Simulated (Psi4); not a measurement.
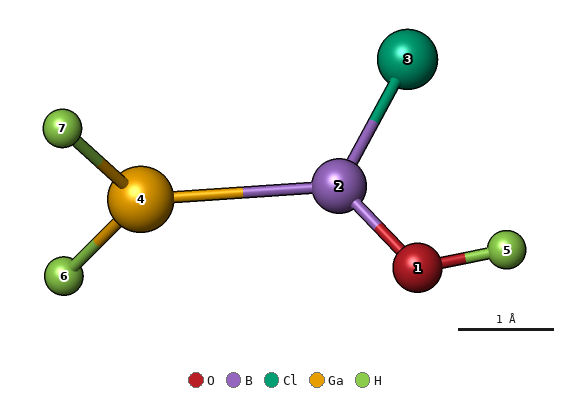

**Figure 1.** The input geometry (ball-and-stick view, seen at a tilt; atoms are numbered from 1 in the order of the input). Sticks mark near contacts. Bond lengths as drawn: B–Cl 1.79 Å, B–Ga 2.09 Å, B–O 1.34 Å, Ga–H 1.57 Å and H–O 0.97 Å.

**Property calculation of GaBH3ClO**

System: GaBH3ClO, SMILES O[B](Cl)[GaH2].
Method: PBE0/def2-TZVPP, RKS (Psi4 1.11).

The geometry comes from this level: PBE0-D4/def2-TZVP.

## Input (run.py)
```python
import psi4

psi4.set_memory('1600 MB')
psi4.set_num_threads(1)
psi4.core.set_output_file('psi4.out', False)

geom = psi4.geometry("""
0 1
O     -0.845500    -1.229100     0.927100
B     -0.031900    -0.664900     0.017900
Cl     0.899000    -1.736200    -1.070500
Ga     0.202400     1.406200    -0.190800
H     -0.850900    -2.194300     0.905900
H     -0.691300     2.232500    -1.186100
H      1.318000     2.185900     0.596500
symmetry c1
""")

psi4.set_options({
    'basis': 'def2-TZVPP',
    'puream': True,
    'scf_type': 'df',
    'dft_radial_points': 99,
    'dft_spherical_points': 590,
})

e, wfn = psi4.energy("pbe0", molecule=geom, return_wfn=True)
psi4.oeprop(wfn, "DIPOLE", "QUADRUPOLE", "MULLIKEN_CHARGES", "LOWDIN_CHARGES")
print(f'pbe0 energy: {e:.10f} Eh')
```

Hardware: 1 thread of Intel Xeon @ 2.50GHz (Skylake/Cascade Lake), 12 GiB of memory available, shared host.

Launch command:
```bash
python run.py
```

## What the program printed
```
=> Loading Basis Set <=

    Name: DEF2-TZVPP
    Role: ORBITAL
    Keyword: BASIS

         ---------------------------------------------------------
                                   SCF
                              RKS Reference
                        1 Threads,   1525 MiB Core
         ---------------------------------------------------------

  ==> Geometry <==

    Molecular point group: c1
    Full point group: C1

    Geometry (in Angstrom), charge = 0, multiplicity = 1:

       Center              X                  Y                   Z               Mass
    ------------   -----------------  -----------------  -----------------  -----------------
         O           -1.079118485277    -1.314763864064     1.190241211634    15.994914619570
         B           -0.265518485277    -0.750563864064     0.281041211634    11.009305360000
         CL           0.665381514723    -1.821863864064    -0.807358788366    34.968852682000
         GA          -0.031218485277     1.320536135936     0.072341211634    68.925573500000
         H           -1.084518485277    -2.279963864064     1.169041211634     1.007825032230
         H           -0.924918485277     2.146836135936    -0.922958788366     1.007825032230
         H            1.084381514723     2.100236135936     0.859641211634     1.007825032230

  Running in c1 symmetry.

  Rotational constants: A =      0.20404  B =      0.05747  C =      0.04573 [cm^-1]
  Rotational constants: A =   6116.87609  B =   1723.04181  C =   1370.87887 [MHz]
  Nuclear repulsion =  275.852652829301860

  Charge       = 0
  Multiplicity = 1
  Electrons    = 64
  Nalpha       = 32
  Nbeta        = 32

  ==> Algorithm <==

  SCF Algorithm Type is DF.
  DIIS enabled.
  MOM disabled.
  Fractional occupation disabled.
  Guess Type is SAD.
  Energy threshold   = 1.00e-06
  Density threshold  = 1.00e-06
  Integral threshold = 1.00e-12

  ==> Primary Basis <==

  Basis Set: DEF2-TZVPP
    Blend: DEF2-TZVPP
    Number of shells: 70
    Number of basis functions: 194
    Number of Cartesian functions: 220
    Spherical Harmonics?: true
    Max angular momentum: 3

  ==> DFT Potential <==

   => LibXC <=

    Version 7.1.2

   => Composite Functional: PBE0 <=

    PBE0 Hyb-GGA Exchange-Correlation Functional

    Deriv               =              1
    GGA                 =           TRUE
    Meta                =          FALSE

    Exchange Hybrid     =           TRUE
    MP2 Hybrid          =          FALSE

   => Exchange Functionals <=

    0.7500   Perdew, Burke & Ernzerhof

   => Exact (HF) Exchange <=

    0.2500               HF

   => Correlation Functionals <=

    1.0000   Perdew, Burke & Ernzerhof

   => LibXC Density Thresholds  <==

    XC_HYB_GGA_XC_PBEH:  1.00E-15

   => Molecular Quadrature <=

    Radial Scheme          =       TREUTLER
    Pruning Scheme         =           NONE
    Nuclear Scheme         =       TREUTLER

    Blocking Scheme        =         OCTREE
    BS radius alpha        =              1
    Pruning alpha          =              1
    Radial Points          =             99
    Spherical Points       =            590
    Total Points           =         388153
    Total Blocks           =           2811
    Max Points             =            256
    Max Functions          =            178
    Weights Tolerance      =       1.00E-15

   => Loading Basis Set <=

    Name: (DEF2-TZVPP AUX)
    Role: JKFIT
    Keyword: DF_BASIS_SCF

  ==> Integral Setup <==

  DFHelper Memory: AOs need 0.166 GiB; user supplied 0.166 GiB.
  SCF_SUBTYPE=INCORE selected. In-core MEM_DF algorithm will be used.
  Using in-core AOs.

  ==> MemDFJK: Density-Fitted J/K Matrices <==

    J tasked:                   Yes
    K tasked:                   Yes
    wK tasked:                   No
    Memory [MiB]:               170
    Algorithm:                 Core
    Schwarz Cutoff:           1E-12
    Mask sparsity (%):       8.3006
    Fitting Condition:        1E-10

   => Auxiliary Basis Set <=

  Basis Set: (DEF2-TZVPP AUX)
    Blend: DEF2-UNIVERSAL-JKFIT
    Number of shells: 166
    Number of basis functions: 600
    Number of Cartesian functions: 768
    Spherical Harmonics?: true
    Max angular momentum: 5

  Cached 50.0% of DFT collocation blocks in 0.705 [GiB].

  Minimum eigenvalue in the overlap matrix is 4.9927570671E-04.
  Reciprocal condition number of the overlap matrix is 7.7920838448E-05.
    Using symmetric orthogonalization.

  ==> Pre-Iterations <==

  SCF Guess: Superposition of Atomic Densities via on-the-fly atomic UHF (no occupation information).

   -------------------------
    Irrep   Nso     Nmo
   -------------------------
     A        194     194
   -------------------------
    Total     194     194
   -------------------------

  ==> Iterations <==

                           Total Energy        Delta E     RMS |[F,P]|

   @DF-RKS iter SAD: -2482.92068916791368   -2.48292e+03   0.00000e+00
   @DF-RKS iter   1: -2484.22552205529337   -1.30483e+00   1.77046e-02 DIIS/ADIIS
   @DF-RKS iter   2: -2428.66183020895005    5.55637e+01   5.09057e-02 DIIS/ADIIS
   @DF-RKS iter   3: -2486.12645421404750   -5.74646e+01   4.91665e-03 DIIS/ADIIS
   @DF-RKS iter   4: -2486.24049957771695   -1.14045e-01   4.86722e-03 DIIS/ADIIS
   @DF-RKS iter   5: -2486.52661570864848   -2.86116e-01   6.18163e-04 DIIS/ADIIS
   @DF-RKS iter   6: -2486.53408345633989   -7.46775e-03   2.57687e-04 DIIS/ADIIS
   @DF-RKS iter   7: -2486.53505577134456   -9.72315e-04   4.59435e-05 DIIS
   @DF-RKS iter   8: -2486.53508707960464   -3.13083e-05   1.16019e-05 DIIS
   @DF-RKS iter   9: -2486.53508922373067   -2.14413e-06   4.56016e-06 DIIS
   @DF-RKS iter  10: -2486.53508960164254   -3.77912e-07   5.89826e-07 DIIS
  Energy and wave function converged.

  ==> Post-Iterations <==

   Electrons on quadrature grid:
      Ntotal   =   64.0000001522 ; deviation = 1.522e-07

    Orbital Energies [Eh]
    ---------------------

    Doubly Occupied:

       1A   -372.897042     2A   -101.705736     3A    -46.044950
       4A    -40.760059     5A    -40.755546     6A    -40.755403
       7A    -19.252151     8A     -9.533320     9A     -7.264629
      10A     -7.260848    11A     -7.259823    12A     -6.856355
      13A     -5.555208    14A     -3.829789    15A     -3.817309
      16A     -3.816801    17A     -1.087885    18A     -0.860161
      19A     -0.855449    20A     -0.850193    21A     -0.849539
      22A     -0.843807    23A     -0.842204    24A     -0.608294
      25A     -0.495143    26A     -0.469684    27A     -0.421071
      28A     -0.414872    29A     -0.350931    30A     -0.349061
      31A     -0.310848    32A     -0.281311

    Virtual:

      33A     -0.064017    34A     -0.028131    35A      0.029792
      36A      0.048404    37A      0.077757    38A      0.087695
      39A      0.107613    40A      0.123801    41A      0.132410
      42A      0.157481    43A      0.162091    44A      0.175564
      45A      0.207100    46A      0.210164    47A      0.253438
      48A      0.269969    49A      0.284217    50A      0.307121
      51A      0.316117    52A      0.331045    53A      0.357549
      54A      0.357598    55A      0.366993    56A      0.392653
      57A      0.405573    58A      0.417275    59A      0.435858
      60A      0.449953    61A      0.492451    62A      0.496166
      63A      0.532567    64A      0.549887    65A      0.557917
      66A      0.595049    67A      0.614230    68A      0.648723
      69A      0.656352    70A      0.717734    71A      0.731795
      72A      0.750157    73A      0.763043    74A      0.771262
      75A      0.805686    76A      0.834016    77A      0.836769
      78A      0.852880    79A      0.912500    80A      0.930794
      81A      0.949968    82A      0.978011    83A      1.034748
      84A      1.036859    85A      1.041077    86A      1.060614
      87A      1.086731    88A      1.137093    89A      1.150599
      90A      1.167886    91A      1.208443    92A      1.255371
      93A      1.264986    94A      1.279419    95A      1.341903
      96A      1.344565    97A      1.357475    98A      1.524605
      99A      1.560263   100A      1.599188   101A      1.697460
     102A      1.698101   103A      1.708041   104A      1.758494
     105A      1.778516   106A      1.811822   107A      1.837958
     108A      1.869633   109A      1.880344   110A      1.927642
     111A      1.938048   112A      1.980277   113A      2.043387
     114A      2.056272   115A      2.087642   116A      2.087673
     117A      2.106395   118A      2.136710   119A      2.155233
     120A      2.246206   121A      2.248760   122A      2.292848
     123A      2.334023   124A      2.339433   125A      2.349259
     126A      2.379292   127A      2.400252   128A      2.422543
     129A      2.444482   130A      2.453435   131A      2.517740
     132A      2.589665   133A      2.609960   134A      2.643911
     135A      2.688087   136A      2.758896   137A      2.880833
     138A      2.923115   139A      2.980670   140A      3.140487
     141A      3.240690   142A      3.302175   143A      3.306981
     144A      3.325062   145A      3.330966   146A      3.345657
     147A      3.363251   148A      3.387467   149A      3.413033
     150A      3.527357   151A      3.552266   152A      3.597039
     153A      3.637199   154A      3.689597   155A      3.766476
     156A      3.849433   157A      3.875173   158A      3.882399
     159A      3.916312   160A      3.953756   161A      3.976172
     162A      4.035981   163A      4.041817   164A      4.174629
     165A      4.312526   166A      4.352435   167A      4.388779
     168A      4.446307   169A      4.652915   170A      4.916954
     171A      5.385637   172A      5.483698   173A      5.637539
     174A      5.743915   175A      5.778677   176A      6.433787
     177A      6.581499   178A      6.633790   179A      6.653988
     180A      6.711849   181A      6.890402   182A      7.278364
     183A      7.379214   184A      8.080409   185A      8.100814
     186A      8.169418   187A      8.249166   188A      8.277388
     189A     10.793125   190A     10.898509   191A     11.328066
     192A     14.580687   193A     25.161157   194A     43.734888

    Final Occupation by Irrep:
              A
    DOCC [    32 ]
    NA   [    32 ]
    NB   [    32 ]

  @DF-RKS Final Energy: -2486.53508960164254

   => Energetics <=

    Nuclear Repulsion Energy =            275.8526528293018600
    One-Electron Energy =               -4008.3726022123819348
    Two-Electron Energy =                1334.0450032566382106
    DFT Exchange-Correlation Energy =     -88.0601434752006469
    Empirical Dispersion Energy =           0.0000000000000000
    VV10 Nonlocal Energy =                  0.0000000000000000
    Total Energy =                      -2486.5350896016425395

Computation Completed

Properties will be evaluated at   0.000000,   0.000000,   0.000000 [a0]

Properties computed using the SCF density matrix

 Multipole Moments:

 ------------------------------------------------------------------------------------
     Multipole            Electronic (a.u.)      Nuclear  (a.u.)        Total (a.u.)
 ------------------------------------------------------------------------------------

 L = 1.  Multiply by 2.5417464519 to convert [e a0] to [Debye]
 Dipole X            :          0.8105123           -1.0240106           -0.2134983
 Dipole Y            :          3.9448565           -4.4198564           -0.4749999
 Dipole Z            :         -0.8106623            1.0399872            0.2293250
 Magnitude           :                                                    0.5690311

 ------------------------------------------------------------------------------------

	total time  =         36 seconds =       0.60 minutes

Properties will be evaluated at   0.000000,   0.000000,   0.000000 [a0]
OEProp: No title given, name of density matrix used for the following properties is 'SCF density'

 Multipole Moments:

 ------------------------------------------------------------------------------------
     Multipole            Electronic (a.u.)      Nuclear  (a.u.)        Total (a.u.)
 ------------------------------------------------------------------------------------

 L = 1.  Multiply by 2.5417464519 to convert [e a0] to [Debye]
 Dipole X            :          0.8105123           -1.0240106           -0.2134983
 Dipole Y            :          3.9448565           -4.4198564           -0.4749999
 Dipole Z            :         -0.8106623            1.0399872            0.2293250
 Magnitude           :                                                    0.5690311

 L = 2.  Multiply by 1.3450342976 to convert [e a0^2] to [Debye ang]
 Quadrupole XX       :       -104.7017586           72.9664168          -31.7353418
 Quadrupole XY       :         25.4172269          -24.1931208            1.2241061
 Quadrupole XZ       :         67.8413563          -69.0388320           -1.1974757
 Quadrupole YY       :       -535.1628139          504.7635014          -30.3993125
 Quadrupole YZ       :        -42.5778494           41.2512193           -1.3266300
 Quadrupole ZZ       :       -124.1238155           92.5945601          -31.5292554
 Traceless XX        :        149.9610374         -150.4750760           -0.5140386
 Traceless YY        :       -280.5000179          281.3220087            0.8219907
 Traceless ZZ        :        130.5389805         -130.8469327           -0.3079522

 ------------------------------------------------------------------------------------
  Mulliken Charges: (a.u.)
   Center  Symbol    Alpha    Beta     Spin     Total
       1     O     4.11697  4.11697  0.00000 -0.23395
       2     B     2.36635  2.36635  0.00000  0.26730
       3    CL     8.58530  8.58530  0.00000 -0.17059
       4    GA    15.47615 15.47615  0.00000  0.04771
       5     H     0.39382  0.39382  0.00000  0.21237
       6     H     0.53070  0.53070  0.00000 -0.06141
       7     H     0.53072  0.53072  0.00000 -0.06143

   Total alpha = 32.00000, Total beta = 32.00000, Total charge = -0.00000

  Lowdin Charges: (a.u.)
   Center  Symbol    Alpha    Beta     Spin     Total
       1     O     3.77348  3.77348  0.00000  0.45304
       2     B     3.06203  3.06203  0.00000 -1.12406
       3    CL     8.24025  8.24025  0.00000  0.51949
       4    GA    15.23875 15.23875  0.00000  0.52249
       5     H     0.54036  0.54036  0.00000 -0.08071
       6     H     0.57256  0.57256  0.00000 -0.14512
       7     H     0.57256  0.57256  0.00000 -0.14513

  Total alpha = 32.00000, Total beta = 32.00000, Total charge = -0.00000
```

## Standard output
```
pbe0 energy: -2486.5350896016 Eh
```

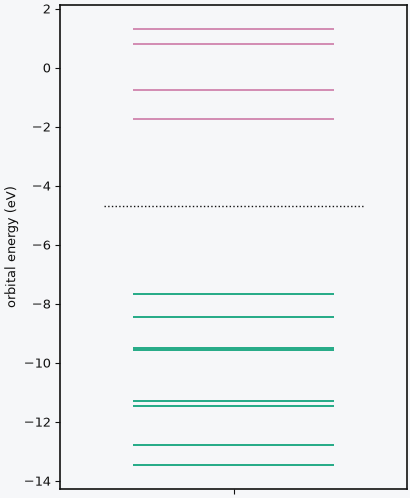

**Figure 2.** Orbital energies near the frontier; the dotted line parts filled from empty levels, and levels within 0.02 eV of each other stand side by side. Highest filled −7.65 eV, lowest empty −1.74 eV, 5.91 eV apart.

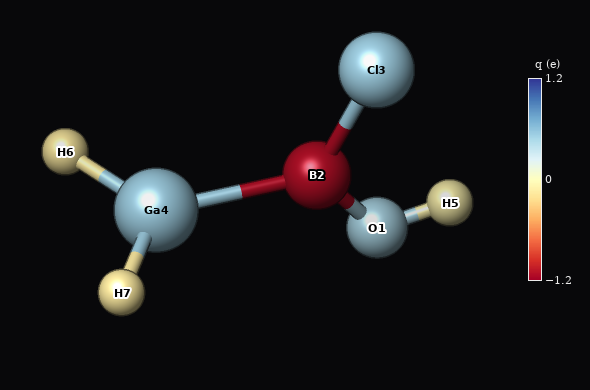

**Figure 3.** Löwdin charges, as the colour of each atom (ball-and-stick view, seen at a tilt; atoms are numbered from 1 in the order of the input). By element: O +0.45, B −1.12, Cl +0.52, Ga +0.52 and H −0.15 to −0.08 e.

## Summary

```json
{"quantity": "outcome", "value": "converged"}
{"quantity": "total energy", "value": "−2486.535090 hartree"}
{"quantity": "basis functions", "value": "194"}
{"quantity": "HOMO", "value": "−7.65 eV"}
{"quantity": "LUMO", "value": "−1.74 eV"}
{"quantity": "dipole moment", "value": "1.45 D"}
{"quantity": "wall time", "value": "38 s"}
{"quantity": "peak memory", "value": "1.1 GiB"}
```
